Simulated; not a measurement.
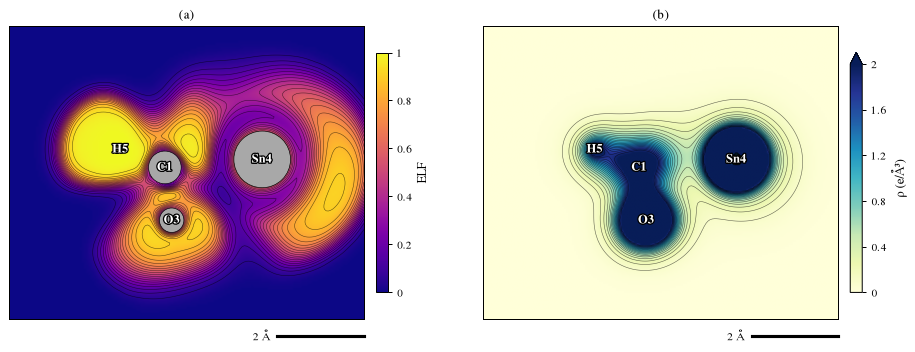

*CHFOSn (SMILES O=[CH][Sn][F]). (a) electron localisation function; (b) electron density on the plane of atoms O3, C1 and Sn4. Grey discs cover the atomic cores in the ELF map.*

Geometry: B3LYP-D3(BJ)/def2-SVP; core potentials replace the inner electrons of Sn.

Computed with an electronic-structure code, isolated molecule in a Gaussian basis; Kohn-Sham density functional theory, functional PBE0.

```xyz
5

C     1.6240   -0.2140   -0.4138
F    -1.3884   -0.5170   -0.8377
O     1.5354    0.9972   -0.5911
Sn   -0.3003   -0.0799    0.7485
H     2.4748   -0.7743   -0.8849
```

Describe what can be read from this map.

Answer.
- The plane passes through C, O, Sn and H nuclei.
- C–O (1.23 Å): ρ is about 3.2 e/Å³ halfway; the ELF peaks at about 0.85 between the atoms: a short, multiple covalent bond.
- C–Sn (2.25 Å): ρ at the midpoint is about 0.53 e/Å³; the ELF peaks at about 0.90 in the valence shell of C, 0.7 Å from its nucleus, and drops to about 0.15 between the two atoms.
- C–H (1.12 Å): the density is about 2 e/Å³ at the midpoint; the ELF climbs to about 1 towards the hydrogen, as it does in any bond to H; a covalent bond by its length.
- The ELF also peaks beside O3, away from the bonds: lone-pair regions.

Time and hardware: the run behind this (5 atoms in its input) took 6.3 s (wall time) on one thread of Intel Xeon Platinum 8375C (Ice Lake). Command: `dft run input.yaml --threads 1 --pin off --max-ram 2610MiB --events-out events.jsonl --progress --plain --runs-dir runs`. The host was shared with other jobs. The program was a development build.
